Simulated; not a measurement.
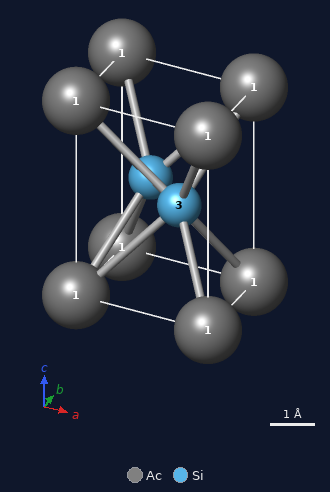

**Figure 1.** The structure as given in the input (ball-and-stick view of the cell of the calculation, seen slightly off an axis; atoms are numbered from 1 in the order of the input).

Geometry relaxation, with input and output: AcSi$_{2}$

AcSi$_{2}$ (P6/mmm, 3 atoms in the cell), computed with DFT PBE, scalar-relativistic, plane waves, PAW, no spin polarisation.

The structure was built on a prototype by a generator; it need not be a known phase. It belongs to a series of runs on one base structure; here: volume 23.695 Å³/atom. Figures and captions count atoms from 1; the log counts them from 0 in places.

### The input
```yaml
crystal:
  lattice:
    - [4.2191895699, 0.0, 0.0]
    - [-2.109594785, 3.6539253509, 0.0]
    - [0.0, 0.0, 4.6110249313]
  atoms:
    - { symbol: Ac, position: [0.0, 0.0, 0.0] }
    - { symbol: Si, position: [0.3333333333, 0.6666666667, 0.5] }
    - { symbol: Si, position: [0.6666666667, 0.3333333333, 0.5] }
basis:
  ecutwfc: 600
  ecutrho_ratio: 5
kpoints:
  mp_grid: { grid: [10, 10, 8] }
hamiltonian:
  xc: pbe
scf:
  occupations: { method: gaussian, width: 0.05 }
output:
  forces: true
  stress: true
  eigenvalues: true
relax:
  f_tol: 0.01
  max_steps: 40
  cell: { stress_tol: 0.1, fix: [volume] }
```

Command:
```bash
dft run input.yaml --threads 2 --pin off --max-ram 3072MiB --backend cpu --events-out ev --progress --plain --runs-dir out
```

### Log
```
Engine: dft, x86_64-unknown-linux-gnu
Pseudopotentials: kind: paw
Pseudopotential: Ac, paw, valence charge 21, recommended cutoff 590 eV (normal), Ac.paw
Pseudopotential: Si, paw, valence charge 4, recommended cutoff 420 eV (normal), Si.paw
Functional definition: PBE
  parameter kappa = 0.804
  parameter beta = 0.06672455060314922
  exchange = pbe_x(kappa = kappa, mu = beta*pi^2/3)
  correlation = pbe_c(beta = beta)
Crystal: 3 atoms, lattice volume = 71.086 Å³
Basis set: ecut = 600 eV, 2413 PW (Γ), exchange–correlation on 80×80×90 points (8 copies of the dense FFT grid, shifted against one another)
Bands: 19, of which v1, the nominal top of the filled ones, is band 15 counted from 1 (14 counted from 0)
Symmetry: 24 space group operations
Space group: P6/mmm (ITA 191), of the structure as read, at distance tolerance 4.1e-5 Å
k-points: 70 of 800
Non-local potential: Ac, projectors of the file, l = 0: 3, l = 1: 3, l = 2: 3, l = 3: 3
Non-local potential: Si, projectors of the file, l = 0: 2, l = 1: 2, l = 2: 2
PAW form: soft (Blöchl's): semilocal exchange-correlation on the pseudo side does not see the compensation charge
PAW one-centre angular grid: Ac, 590 points (default); XC on 64 Gauss nodes
PAW one-centre angular grid: Si, 110 points (default); XC on 64 Gauss nodes
Initial density: superposition of atomic densities (chi_scale 0.1, normalization cell, long waves kept (reshape's long-wave potential 0.00 eV rms))
Initial wavefunctions: pseudopotential atomic-orbital guess
Functional: x = pbe(κ = 0.804, μ = 0.2195149727645171), c = pbe(β = 0.06672455060314922)
SCF iter   1: F=—  HF=-17307.836773 eV  |F-HF|=—  |Δ(HF+E_count)|=         —  Δρ=1.95e-2  dr2=2.40e-1  ethr=3.10e-3  ⟨swp⟩=10.3  Hψ=9039  notcnv=0
preconditioner: auto → Kerker (q_TF=auto, 2.350 Å⁻¹)  [metal: Δε(μ)=0.023 eV  Ē_g=10.495 eV  σ=0.050 eV  W_gap=0.25  n_scr=20 (ndim 8)  ℏωp=18.2 eV  f_vac=0.000  D(μ)=2.27/eV (n_scr^D=20)]
SCF iter   2: F=—  HF=-17307.812934 eV  |F-HF|=—  |Δ(HF+E_count)|=   2.38e-2  Δρ=1.25e-2  dr2=9.83e-2  ethr=8.28e-4  ⟨swp⟩=2.1  Hψ=2054  notcnv=0  defer=11
SCF iter   3: F=—  HF=-17307.797407 eV  |F-HF|=—  |Δ(HF+E_count)|=   1.55e-2  Δρ=1.06e-3  dr2=1.37e-3  ethr=3.39e-4  ⟨swp⟩=3.0  Hψ=2211  notcnv=0  defer=16
SCF iter   4: F=—  HF=-17307.797275 eV  |F-HF|=—  |Δ(HF+E_count)|=   1.31e-4  Δρ=2.71e-4  dr2=7.99e-5  ethr=4.74e-6  ⟨swp⟩=2.1  Hψ=1621  notcnv=0  defer=16
SCF iter   5: F=—  HF=-17307.797281 eV  |F-HF|=—  |Δ(HF+E_count)|=   5.86e-6  Δρ=5.25e-5  dr2=1.52e-6  ethr=2.76e-7  ⟨swp⟩=2.0  Hψ=1715  notcnv=0  defer=16
SCF iter   6: F=—  HF=-17307.797282 eV  |F-HF|=—  |Δ(HF+E_count)|=   7.47e-7  Δρ=1.37e-5  dr2=1.30e-7  ethr=3.45e-10  ⟨swp⟩=10.0  Hψ=8046  notcnv=0
SCF iter   7: F=-17307.797282 eV  HF=-17307.797282 eV  |F-HF|=2.22e-10  |Δ(HF+E_count)|=   4.44e-8  Δρ=2.06e-6  dr2=3.24e-9  ethr=3.45e-10  ⟨swp⟩=4.0  Hψ=4319  notcnv=0
SCF 1 converged in 7 iterations: F = -17307.797282 eV  dr2 = 3.24e-9
  greatest PAW one-centre occupation: 0.994 electrons in one spin orbital (limit 2), on the Ac atom at site 0 (counted from 0), in its partial waves of l = 2
relax step   1: F+E_penalty+E_count = -17307.79728214 eV  Δ(F+E_penalty+E_count) = +0.000e0 eV  max|allowed force component| = 2.837e-16 eV/Å  Δτ_max = 0.0000 Å  P = -0.000 GPa  Ω = 71.086 Å³  fix = [volume]  reactions: volume -0.000 GPa  (7 SCF iters, dr2 threshold 1.00e-7 eV, accepted)
Initial density: handed on by an earlier stage of this run
Initial wavefunctions: pseudopotential atomic-orbital guess (no wavefunctions were taken with the density)
iter 1 solved again at ethr=1.55e-7 eV; its pass at ethr=3.10e-3 eV (dr2=4.49e-5 eV) is discarded
SCF iter   1: F=—  HF=-17307.797280 eV  |F-HF|=—  |Δ(HF+E_count)|=         —  Δρ=2.03e-6  dr2=2.99e-9  ethr=1.55e-7  ⟨swp⟩=4.5  Hψ=13665  notcnv=0
eigensolver tolerance schedule: the retry pair's looser diagonalisation over-reported the residual by 15017.47 of it (diagonalisation noise at 3.00 of the residual, at the tolerance the schedule requests for it); recorded, not acted on — ethr = c·dr2/N_el stays at c = 1.0e-1
preconditioner: auto → Kerker (q_TF=auto, 2.350 Å⁻¹)  [metal: Δε(μ)=0.002 eV  Ē_g=10.492 eV  σ=0.050 eV  W_gap=0.03  n_scr=20 (ndim 8)  ℏωp=18.2 eV  f_vac=0.000  D(μ)=2.22/eV (n_scr^D=20)]
SCF iter   2: F=—  HF=-17307.797282 eV  |F-HF|=—  |Δ(HF+E_count)|=   2.41e-6  Δρ=1.38e-6  dr2=1.59e-9  ethr=1.03e-11  ⟨swp⟩=3.6  Hψ=3206  notcnv=0
SCF iter   3: F=-17307.797282 eV  HF=-17307.797282 eV  |F-HF|=7.28e-12  |Δ(HF+E_count)|=  1.78e-10  Δρ=2.22e-7  dr2=2.24e-11  ethr=1.00e-12  ⟨swp⟩=6.5  Hψ=7705  notcnv=0
SCF 2 converged in 3 iterations: F = -17307.797282 eV  dr2 = 2.24e-11
relax step   2: F+E_penalty+E_count = -17307.79728214 eV  Δ(F+E_penalty+E_count) = -6.985e-10 eV  max|allowed force component| = 3.022e-16 eV/Å  Δτ_max = 0.0000 Å  P = -0.000 GPa  Ω = 71.086 Å³  fix = [volume]  reactions: volume -0.000 GPa  stress off target by 8.36e-2 GPa on what of the cell is left free  SCF on the basis re-selected at this cell (its energy is not comparable with the rows above)  (3 SCF iters)
```

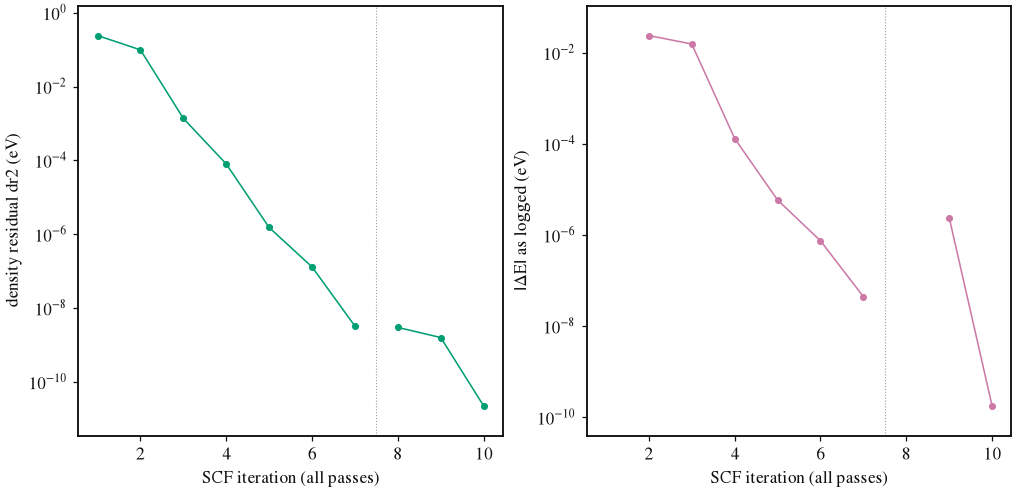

**Figure 2.** Convergence of the self-consistent field: density residual dr2 and size of the energy change against the SCF iteration. The dotted lines part the SCF passes of the relaxation: geometry steps, rejected trials and re-solves on a re-selected basis. The passes take 7 and 3 iterations.

```
basis re-selected at this cell: Δ(F+E_penalty+E_count) = -6.985e-10 eV, ΔP = +0.000 GPa vs the last step (what re-selecting the basis moved, of the pressure what is left beyond the Pulay correction that the steps carried, after the strain that the cell walked since its last selection, with what the two solves' SCF thresholds leave and, on support functions, any second-order correction that the steps lacked; it is no measure of the basis error at this ecutwfc). This SCF's stress stands 8.36e-2 GPa from its target on what of the cell is left free (relax.cell.stress_tol is 1.00e-1 GPa) and its largest allowed force component is 3.02e-16 eV/Å (relax.f_tol is 1.00e-2 eV/Å): within both
SCF converged after 3 iterations
Free energy (F): -17307.797282 eV
Harris-Foulkes:  -17307.797282 eV  (|F-HF|=7.28e-12)
Internal energy: -17307.794502 eV  (E = F + TS)
E sigma→0 (E₀):  -17307.795892 eV
Entropy (-TS):   -0.002780 eV (-0.927 meV/atom)
Fermi energy:    12.133007 eV
--- Per-component energies (eV) ---
  E_band       = -597.647465
  E_kinetic    = 478.162821
  E_local      = -3558.868132  (includes V_loc(G=0)·N_el)
  E_nonlocal   = 682.099158
  E_hartree    = 1280.190514
  E_xc         = -729.591167
  E_vxc        = -317.807128  (∫ρ·V_xc dr)
  E_paw        = -12676.200967  (= ΣΔE_a)
  E_vpaw       = -441.616010  (= ΣTr[D̂ρ^β])
  E_aug_tail   = 0.000670  (compensation charges beyond the density's cutoff)
  E_ewald      = -2783.587400
  E_smearing   = -0.002780  (= −TS)
  E_closure    = 0.000000  (closes the sum)
  Σ components = -17307.797282   (vs F -17307.797282, Δ=0.00e0)
--- Forces (eV/Å), atoms counted from 1 ---
  atom   1  Ac    -0.00000000     0.00000000     0.00000000
  atom   2  Si     0.00000000     0.00000000    -0.00000000
  atom   3  Si    -0.00000000    -0.00000000     0.00000000
  max |Σ_I F_I| component: 3.70e-17 eV/Å
--- Stress (GPa, compression-positive) ---
        0.041458       0.000000       0.000000
        0.000000       0.041458      -0.000000
        0.000000      -0.000000      -0.083939
  P = ⅓ Tr σ = -0.0003 GPa (-0.003 kbar)
--- Band table (eV; the first three rows and the last of 70) ---
  k-point 0: bands = ["-62.0580", "-62.0570", "-62.0570", "-62.0519", "-62.0519", "-22.8858", "-2.8078", "-2.4190", "-2.4190", "0.9423", "9.2893", "9.2893", "10.0829", "10.4720", "10.6881", "13.2514", "13.2514", "15.6086", "15.6086"]
  k-point 1: bands = ["-62.0580", "-62.0570", "-62.0570", "-62.0519", "-62.0519", "-22.8849", "-2.9147", "-2.4143", "-2.4143", "1.1524", "9.2620", "9.3374", "9.3374", "10.5421", "11.4309", "12.8945", "12.8945", "14.9593", "14.9593"]
  k-point 2: bands = ["-62.0580", "-62.0570", "-62.0570", "-62.0519", "-62.0519", "-22.8826", "-3.1421", "-2.4030", "-2.4030", "1.6591", "8.2193", "9.4638", "9.4638", "10.7346", "12.3131", "12.3131", "12.4169", "14.1191", "14.1191"]
  k-point 69: bands = ["-62.0579", "-62.0571", "-62.0570", "-62.0518", "-62.0518", "-22.8440", "-2.9580", "-2.9416", "-2.8201", "3.2432", "3.9523", "8.2332", "10.3516", "10.4205", "14.0408", "14.0463", "14.8540", "16.0876", "16.1841"]
--- Relaxed structure (1 steps of the walk, 1 accepted, 1 SCFs on fresh bases) ---
  F+E_penalty+E_count = -17307.79728214 eV   max|allowed force component| = 3.022e-16 eV/Å   (the final SCF, on the basis selected at the relaxed cell)
  cell:  # Å, volume = 71.0863 Å³
    - [4.219189569890912, 2.8867603739400877e-11, 0.0]
    - [-2.109594784970456, 3.653925350893436, 0.0]
    - [0.0, 0.0, 4.6110249313]
  atoms:
    - { symbol: Ac, position: [0.0, 0.0, 0.0] }
    - { symbol: Si, position: [0.33333333333333337, 0.6666666666666667, 0.5000000000000001] }
    - { symbol: Si, position: [0.6666666666666667, 0.33333333333333337, 0.5000000000000001] }
```

### Trajectory as extended XYZ (Å, eV, eV/Å), 2 frames, from step=1 to step=2
```
3
Lattice="4.2192 0.0000 0.0000 -2.1096 3.6539 0.0000 0.0000 0.0000 4.6110" Properties=species:S:1:pos:R:3:forces:R:3 step=1 energy=-17307.79728 pressure_GPa=-0.00
Ac    0.0000    0.0000    0.0000    0.0000   0.0000   0.0000
Si    0.0000    2.4360    2.3055    0.0000   0.0000   0.0000
Si    2.1096    1.2180    2.3055    0.0000   0.0000   0.0000
3
Lattice="4.2192 0.0000 0.0000 -2.1096 3.6539 0.0000 0.0000 0.0000 4.6110" Properties=species:S:1:pos:R:3:forces:R:3 step=2 energy=-17307.79728 pressure_GPa=-0.00
Ac    0.0000    0.0000    0.0000    0.0000   0.0000   0.0000
Si    0.0000    2.4360    2.3055    0.0000   0.0000   0.0000
Si    2.1096    1.2180    2.3055    0.0000   0.0000   0.0000
```

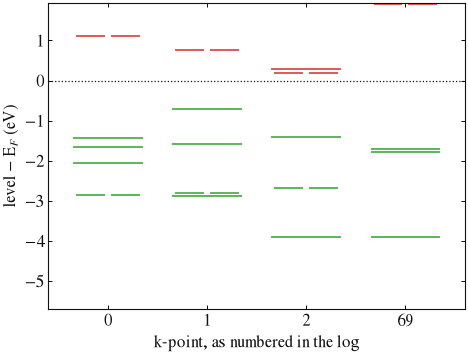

**Figure 3.** Kohn–Sham levels near the Fermi level (dotted) at the few k-points that the log prints; levels within 0.02 eV of each other stand side by side. The system is metallic on the full mesh.

### Key numbers

- outcome: converged
- space group (tolerance 0.01 Å): P6/mmm (191)
- electrons treated: 29
- free energy: −17307.7973 eV
- Fermi energy: 12.133 eV
- gap on the k-point mesh: none (metallic)
- pressure: 0.00 GPa
- final volume: 71.09 Å³
- largest force (length of the vector) at the end: under 0.001 eV/Å
- final cell: a = 4.219 Å, b = 4.219 Å, c = 4.611 Å, α = 90.00°, β = 90.00°, γ = 120.00°
- hardware: 2 threads of Intel Xeon (Granite Rapids), 192 GiB of memory available, shared host
- wall time: 7.2 s (CPU time 14 s)
- peak memory: 0.63 GiB

### Remarks

Spin–orbit coupling is left out, which matters for Ac.
